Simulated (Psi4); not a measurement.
# CHFNOP: interaction calculation (part 1 of 2)

- system: CHFNOP, SMILES O=CF.N#P
- method: SAPT0-D3BJ/jun-cc-pVDZ, RHF (Psi4 1.11)

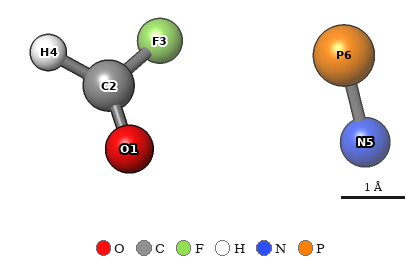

Fig. 1: The structure (ball-and-stick view, seen at a tilt; atoms are numbered from 1 in the order of the input). Bond lengths as drawn: C–F 1.34 Å, C–H 1.10 Å, C–O 1.17 Å and N–P 1.49 Å.

## Input (calc.inp)
```
memory 1600 MB

molecule m {
  0 1
  O     -0.889680     0.196020     0.829980
  C     -0.049740     0.073340     0.022930
  F      0.584370    -1.090860    -0.181350
  H      0.355050     0.821510    -0.671560
  --
  0 1
  N     -0.638480    -3.690520     2.086830
  P      0.750200    -3.196360     1.863090
  units angstrom
  symmetry c1
  no_reorient
  no_com
}

set {
  basis jun-cc-pVDZ
  reference rhf
  scf_type df
}

energy("sapt0-d3bj")
```

Launch command:
```bash
psi4 -n 1 calc.inp calc.out
```

## Output
```
Psi4 1.11 release

   => Loading Basis Set <=

    Name: JUN-CC-PVDZ
    Role: ORBITAL
    Keyword: BASIS

   => Loading Basis Set <=

    Name: JUN-CC-PVDZ
    Role: ORBITAL
    Keyword: BASIS

  //>>>>>>>>>>>>>>>>>>>>>>>>>>>>>>>>>>>//
  //              Dimer HF             //
  //<<<<<<<<<<<<<<<<<<<<<<<<<<<<<<<<<<<//

   => Loading Basis Set <=

    Name: JUN-CC-PVDZ
    Role: ORBITAL
    Keyword: BASIS

         ---------------------------------------------------------
                                   SCF
                              RHF Reference
                        1 Threads,   1525 MiB Core
         ---------------------------------------------------------

  ==> Geometry <==

    Molecular point group: c1
    Full point group: C1

    Geometry (in Angstrom), charge = 0, multiplicity = 1:

       Center              X                  Y                   Z               Mass
    ------------   -----------------  -----------------  -----------------  -----------------
         O           -0.889680000000     0.196020000000     0.829980000000    15.994914619570
         C           -0.049740000000     0.073340000000     0.022930000000    12.000000000000
         F            0.584370000000    -1.090860000000    -0.181350000000    18.998403162730
         H            0.355050000000     0.821510000000    -0.671560000000     1.007825032230
         N           -0.638480000000    -3.690520000000     2.086830000000    14.003074004430
         P            0.750200000000    -3.196360000000     1.863090000000    30.973761998420

  Running in c1 symmetry.

  Rotational constants: A =      0.29053  B =      0.02391  C =      0.02262 [cm^-1]
  Rotational constants: A =   8709.98577  B =    716.86274  C =    678.03880 [MHz]
  Nuclear repulsion =  181.714966592014150

  Charge       = 0
  Multiplicity = 1
  Electrons    = 46
  Nalpha       = 23
  Nbeta        = 23

  ==> Algorithm <==

  SCF Algorithm Type is DF.
  DIIS enabled.
  MOM disabled.
  Fractional occupation disabled.
  Guess Type is SAD.
  Energy threshold   = 1.00e-08
  Density threshold  = 1.00e-08
  Integral threshold = 1.00e-12

  ==> Primary Basis <==

  Basis Set: JUN-CC-PVDZ
    Blend: JUN-CC-PVDZ
    Number of shells: 45
    Number of basis functions: 99
    Number of Cartesian functions: 104
    Spherical Harmonics?: true
    Max angular momentum: 2

   => Loading Basis Set <=

    Name: (JUN-CC-PVDZ AUX)
    Role: JKFIT
    Keyword: DF_BASIS_SCF

  ==> Integral Setup <==

  DFHelper Memory: AOs need 0.036 GiB; user supplied 1.118 GiB.
  SCF_SUBTYPE=INCORE selected. In-core MEM_DF algorithm will be used.
  Using in-core AOs.

  ==> MemDFJK: Density-Fitted J/K Matrices <==

    J tasked:                   Yes
    K tasked:                   Yes
    wK tasked:                   No
    Memory [MiB]:              1144
    Algorithm:                 Core
    Schwarz Cutoff:           1E-12
    Mask sparsity (%):       1.0407
    Fitting Condition:        1E-10

   => Auxiliary Basis Set <=

  Basis Set: (JUN-CC-PVDZ AUX)
    Blend: JUN-CC-PVDZ-JKFIT
    Number of shells: 156
    Number of basis functions: 460
    Number of Cartesian functions: 529
    Spherical Harmonics?: true
    Max angular momentum: 3

  Minimum eigenvalue in the overlap matrix is 2.9738478223E-03.
  Reciprocal condition number of the overlap matrix is 4.7127356843E-04.
    Using symmetric orthogonalization.

  ==> Pre-Iterations <==

  SCF Guess: Superposition of Atomic Densities via on-the-fly atomic UHF (no occupation information).

   -------------------------
    Irrep   Nso     Nmo
   -------------------------
     A         99      99
   -------------------------
    Total      99      99
   -------------------------

  ==> Iterations <==

                           Total Energy        Delta E     RMS |[F,P]|

   @DF-RHF iter SAD:  -606.39011569122192   -6.06390e+02   0.00000e+00
   @DF-RHF iter   1:  -607.68458989351120   -1.29447e+00   7.04533e-03 DIIS/ADIIS
   @DF-RHF iter   2:  -607.65616446928198    2.84254e-02   7.46086e-03 DIIS/ADIIS
   @DF-RHF iter   3:  -607.91318152414203   -2.57017e-01   8.17240e-04 DIIS/ADIIS
   @DF-RHF iter   4:  -607.91640664317924   -3.22512e-03   4.61881e-04 DIIS/ADIIS
   @DF-RHF iter   5:  -607.91750952537734   -1.10288e-03   1.10023e-04 DIIS/ADIIS
   @DF-RHF iter   6:  -607.91762902038306   -1.19495e-04   5.33514e-05 DIIS
   @DF-RHF iter   7:  -607.91766028610436   -3.12657e-05   1.90883e-05 DIIS
   @DF-RHF iter   8:  -607.91766627272261   -5.98662e-06   5.87340e-06 DIIS
   @DF-RHF iter   9:  -607.91766735128192   -1.07856e-06   3.14276e-06 DIIS
   @DF-RHF iter  10:  -607.91766781648357   -4.65202e-07   1.90223e-06 DIIS
   @DF-RHF iter  11:  -607.91766805735438   -2.40871e-07   7.48208e-07 DIIS
   @DF-RHF iter  12:  -607.91766809152421   -3.41698e-08   2.05288e-07 DIIS
   @DF-RHF iter  13:  -607.91766809256058   -1.03637e-09   6.57541e-08 DIIS
   @DF-RHF iter  14:  -607.91766809263379   -7.32143e-11   3.01322e-08 DIIS
   @DF-RHF iter  15:  -607.91766809264300   -9.20863e-12   8.45891e-09 DIIS
  Energy and wave function converged.

  ==> Post-Iterations <==

    Orbital Energies [Eh]
    ---------------------

    Doubly Occupied:

       1A    -79.991891     2A    -26.371999     3A    -20.625063
       4A    -15.612041     5A    -11.459398     6A     -7.537643
       7A     -5.429758     8A     -5.428565     9A     -5.428453
      10A     -1.696982    11A     -1.472520    12A     -1.132735
      13A     -0.932008    14A     -0.812613    15A     -0.750927
      16A     -0.747531    17A     -0.663728    18A     -0.648521
      19A     -0.574200    20A     -0.527258    21A     -0.472317
      22A     -0.431844    23A     -0.430765

    Virtual:

      24A      0.041211    25A      0.048416    26A      0.057455
      27A      0.067436    28A      0.081401    29A      0.088523
      30A      0.095069    31A      0.116499    32A      0.125042
      33A      0.142779    34A      0.159671    35A      0.199990
      36A      0.215892    37A      0.238974    38A      0.247440
      39A      0.266537    40A      0.271028    41A      0.277246
      42A      0.285919    43A      0.322432    44A      0.331141
      45A      0.358818    46A      0.379543    47A      0.403843
      48A      0.410372    49A      0.489691    50A      0.593948
      51A      0.678159    52A      0.690531    53A      0.700021
      54A      0.728865    55A      0.757092    56A      0.790472
      57A      0.803935    58A      0.820365    59A      0.858531
      60A      0.888910    61A      0.913613    62A      0.939846
      63A      1.062317    64A      1.184836    65A      1.207578
      66A      1.222879    67A      1.229146    68A      1.400570
      69A      1.421646    70A      1.434511    71A      1.440860
      72A      1.443741    73A      1.631545    74A      1.718986
      75A      1.725546    76A      1.749974    77A      1.766622
      78A      1.810188    79A      1.934088    80A      2.015625
      81A      2.094718    82A      2.095703    83A      2.122065
      84A      2.343321    85A      2.346872    86A      2.516525
      87A      2.615529    88A      2.728949    89A      2.911142
      90A      2.980302    91A      3.051079    92A      3.394332
      93A      3.632220    94A      3.943902    95A      3.944230
      96A      4.008810    97A      4.147177    98A      4.365404
      99A      4.583242

    Final Occupation by Irrep:
              A
    DOCC [    23 ]
    NA   [    23 ]
    NB   [    23 ]

  @DF-RHF Final Energy:  -607.91766809264300

   => Energetics <=

    Nuclear Repulsion Energy =            181.7149665920141501
    One-Electron Energy =               -1200.9077501761853455
    Two-Electron Energy =                 411.2751154915280836
    Total Energy =                       -607.9176680926429981

Computation Completed

Properties will be evaluated at   0.000000,   0.000000,   0.000000 [a0]

Properties computed using the SCF density matrix

 Multipole Moments:

 ------------------------------------------------------------------------------------
     Multipole            Electronic (a.u.)      Nuclear  (a.u.)        Total (a.u.)
 ------------------------------------------------------------------------------------

 L = 1.  Multiply by 2.5417464519 to convert [e a0] to [Debye]
 Dipole X            :         -7.8272470            9.4148801            1.5876331
 Dipole Y            :        153.7288299         -152.6276423            1.1011877
 Dipole Z            :        -89.8218584           88.8697946           -0.9520638
 Magnitude           :                                                    2.1539774

 ------------------------------------------------------------------------------------

	total time  =          5 seconds =       0.08 minutes

  //>>>>>>>>>>>>>>>>>>>>>>>>>>>>>>>>>>>//
  //            Monomer A HF           //
  //<<<<<<<<<<<<<<<<<<<<<<<<<<<<<<<<<<<//

  ==> Geometry <==

    Molecular point group: c1
    Full point group: C1

    Geometry (in Angstrom), charge = 0, multiplicity = 1:

       Center              X                  Y                   Z               Mass
    ------------   -----------------  -----------------  -----------------  -----------------
         O           -0.889680000000     0.196020000000     0.829980000000    15.994914619570
         C           -0.049740000000     0.073340000000     0.022930000000    12.000000000000
         F            0.584370000000    -1.090860000000    -0.181350000000    18.998403162730
         H            0.355050000000     0.821510000000    -0.671560000000     1.007825032230
      Gh(N)          -0.638480000000    -3.690520000000     2.086830000000    14.003074004430
      Gh(P)           0.750200000000    -3.196360000000     1.863090000000    30.973761998420

  Running in c1 symmetry.

  Rotational constants: A =      0.29053  B =      0.02391  C =      0.02262 [cm^-1]
  Rotational constants: A =   8709.98577  B =    716.86274  C =    678.03880 [MHz]
  Nuclear repulsion =   67.642179664515808

  Charge       = 0
  Multiplicity = 1
  Electrons    = 24
  Nalpha       = 12
  Nbeta        = 12

  ==> Iterations <==

                           Total Energy        Delta E     RMS |[F,P]|

   @DF-RHF iter SAD:  -212.03752759666060   -2.12038e+02   0.00000e+00
   @DF-RHF iter   1:  -212.68087694170023   -6.43349e-01   4.84494e-03 DIIS/ADIIS
   @DF-RHF iter   2:  -212.72367581413525   -4.27989e-02   3.73024e-03 DIIS/ADIIS
   @DF-RHF iter   3:  -212.77120249830739   -4.75267e-02   3.34743e-04 DIIS/ADIIS
   @DF-RHF iter   4:  -212.77199283207113   -7.90334e-04   1.82195e-04 DIIS/ADIIS
   @DF-RHF iter   5:  -212.77217836022771   -1.85528e-04   5.06263e-05 DIIS
   @DF-RHF iter   6:  -212.77222295319646   -4.45930e-05   1.62542e-05 DIIS
   @DF-RHF iter   7:  -212.77222703098380   -4.07779e-06   4.60049e-06 DIIS
   @DF-RHF iter   8:  -212.77222727555883   -2.44575e-07   1.22754e-06 DIIS
   @DF-RHF iter   9:  -212.77222729198974   -1.64309e-08   2.75914e-07 DIIS
   @DF-RHF iter  10:  -212.77222729289926   -9.09523e-10   6.27928e-08 DIIS
   @DF-RHF iter  11:  -212.77222729294192   -4.26610e-11   9.41703e-09 DIIS
  Energy and wave function converged.

  ==> Post-Iterations <==

    Final Occupation by Irrep:
              A
    DOCC [    12 ]
    NA   [    12 ]
    NB   [    12 ]

  @DF-RHF Final Energy:  -212.77222729294192

   => Energetics <=

    Nuclear Repulsion Energy =             67.6421796645158082
    One-Electron Energy =                -427.8826354742900548
    Two-Electron Energy =                 147.4682285168323119
    Total Energy =                       -212.7722272929419205

Computation Completed

Properties will be evaluated at   0.000000,   0.000000,   0.000000 [a0]

Properties computed using the SCF density matrix

 Multipole Moments:

 ------------------------------------------------------------------------------------
     Multipole            Electronic (a.u.)      Nuclear  (a.u.)        Total (a.u.)
 ------------------------------------------------------------------------------------

 L = 1.  Multiply by 2.5417464519 to convert [e a0] to [Debye]
 Dipole X            :          3.8766463           -3.4043416            0.4723047
 Dipole Y            :         13.7552544          -13.2054629            0.5497915
 Dipole Z            :         -9.1427199            8.4540867           -0.6886332
 Magnitude           :                                                    0.9997790

 ------------------------------------------------------------------------------------
```

The Psi4 run behind this (6 atoms in its input) took 25 s (wall time) on one thread of Intel Xeon at 2.5 GHz (Skylake/Cascade Lake). The host was shared, so the time is rough.
